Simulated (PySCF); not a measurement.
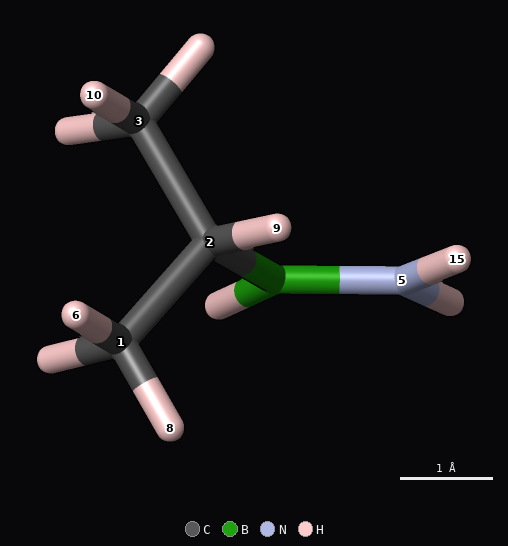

The structure (stick view, seen at a tilt; atoms are numbered from 1 in the order of the input). Bond lengths as drawn: B–C 1.60 Å, B–H 1.17 Å, B–N 1.38 Å, C–C 1.53 Å, C–H 1.09 to 1.10 Å and H–N 1.01 Å.

Excited-state calculation, with input and output: C$_{3}$H$_{10}$BN

System: C$_{3}$H$_{10}$BN.
Method: TDA WP04/LANL2DZ, vertical, gas phase, core orbitals frozen in the response (PySCF 2.14.0).

Some settings of this run were made unusual or wrong on purpose. The geometry comes from this level: GFN2-xTB.

Log:
```
damping 0.90 in the first 6 cycles
final grid: 11608 points
cycle   1  E = -205.1160062436  dE =  2.583e-01  |g| = 7.178e-01  |ddm| = 3.653e+00
cycle   2  E = -205.1716898379  dE = -5.568e-02  |g| = 5.562e-01  |ddm| = 1.565e-01
cycle   3  E = -205.2053675795  dE = -3.368e-02  |g| = 4.316e-01  |ddm| = 1.233e-01
cycle   4  E = -205.2257746652  dE = -2.041e-02  |g| = 3.357e-01  |ddm| = 9.741e-02
cycle   5  E = -205.2381909527  dE = -1.242e-02  |g| = 2.620e-01  |ddm| = 7.721e-02
cycle   6  E = -205.2296872482  dE =  8.504e-03  |g| = 3.276e-01  |ddm| = 6.291e-01
cycle   7  E = -205.2087961205  dE =  2.089e-02  |g| = 4.394e-01  |ddm| = 7.144e-01
cycle   8  E = -205.2580387846  dE = -4.924e-02  |g| = 4.122e-02  |ddm| = 3.906e-01
cycle   9  E = -205.2585164588  dE = -4.777e-04  |g| = 5.215e-03  |ddm| = 4.621e-02
cycle  10  E = -205.2585232235  dE = -6.765e-06  |g| = 1.456e-03  |ddm| = 7.806e-03
cycle  11  E = -205.2585239004  dE = -6.769e-07  |g| = 1.980e-04  |ddm| = 2.272e-03
cycle  12  E = -205.2585239099  dE = -9.485e-09  |g| = 8.593e-05  |ddm| = 3.101e-04
cycle  13  E = -205.2585239120  dE = -2.089e-09  |g| = 8.734e-06  |ddm| = 1.044e-04
cycle  14  E = -205.2585239120  dE = -2.638e-11  |g| = 7.404e-07  |ddm| = 1.808e-05
converged SCF energy = -205.2585239120

Static polarisability (au): isotropic 47.204, principal 42.087 44.532 54.993

Singlet excitations
state   eV       nm        f      main configurations
  1   7.3218    169.3   0.00548   H->L 0.98

Triplet excitations (Tamm-Dancoff, eV): 6.5442 6.8526
```

This output came from the following input.

Input:
```
{"job": {"kind": "uv", "xc": "WP04", "basis": "LANL2DZ", "nstates": 1, "ntriplets": 2, "tda": true, "scf": {"damp": 0.9, "max_cycle": 84}, "grid": 0}, "charge": 0, "multiplicity": 1}
C     -1.456964    -0.734077     0.532331
C     -0.236147     0.185652     0.414258
C     -0.590209     1.384120    -0.475847
B      1.031172    -0.592631    -0.172896
N      2.217027    -0.604658     0.532007
H     -2.317419    -0.187718     0.917873
H     -1.719487    -1.142705    -0.440967
H     -1.248510    -1.564743     1.203698
H     -0.023667     0.576877     1.417339
H     -1.449029     1.922845    -0.076461
H      0.247597     2.075467    -0.542266
H     -0.834217     1.048502    -1.481383
H      0.983160    -1.149230    -1.203949
H      3.057520    -1.062645     0.220435
H      2.334757    -0.147066     1.421674
```

The first line tells a small driver script what to run in PySCF; the rest is the geometry in Å.

Run as:
```bash
OMP_NUM_THREADS=1 python <driver script> task.json out
```

Outcome:

| quantity | value |
| --- | --- |
| outcome | converged |
| total energy | −205.258524 hartree |
| HOMO | −8.94 eV |
| LUMO | −0.79 eV |
| dipole moment | 1.82 D |
| mean polarisability | 47.20 a.u. |
| lowest singlet excitation | 7.32 eV |
| hardware | 1 CPU thread, shared host |
| wall time | 2.3 s |
| peak memory | 0.47 GiB |

Some settings of this run were drawn to be unusual or wrong; see grid = 0. It converged; results that depend on the unusual settings are not reference values.

Hardware: one thread of Intel Xeon Platinum 8488C. The machine was shared with other jobs.
